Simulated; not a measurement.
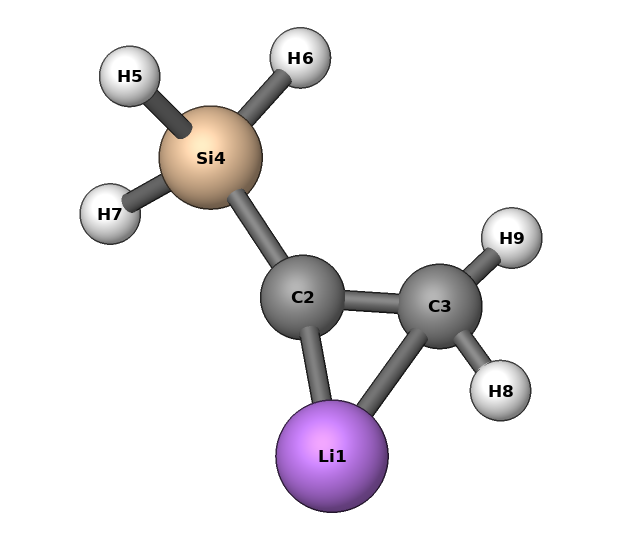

The questions are on Mulliken charges. The geometry was computed by an optimisation with PBE0-D4/def2-TZVP. No frequency run is at hand to confirm it as a minimum. Method: RKS PBE0-D4/def2-TZVP.

Question: Which atom carries the highest charge (most positive or least negative)?

Answer: Li1 (0.75 e).

Question: And the lowest?

Answer: C2 (−0.65 e).

List the Mulliken charges.

```csv
atom,value (e)
Li1,0.75
C2,−0.65
C3,−0.23
Si4,0.17
H5,−0.05
H6,−0.06
H7,−0.05
H8,0.00
H9,0.12
```

Mulliken values depend strongly on the basis set and can even reverse the polarity of a bond.

Timing: the PBE0-D4/def2-TZVP run behind this (9 atoms in its input) took 25 s (wall time) on 2 threads of Arm Neoverse V1. The host was shared, and the program was a development build.
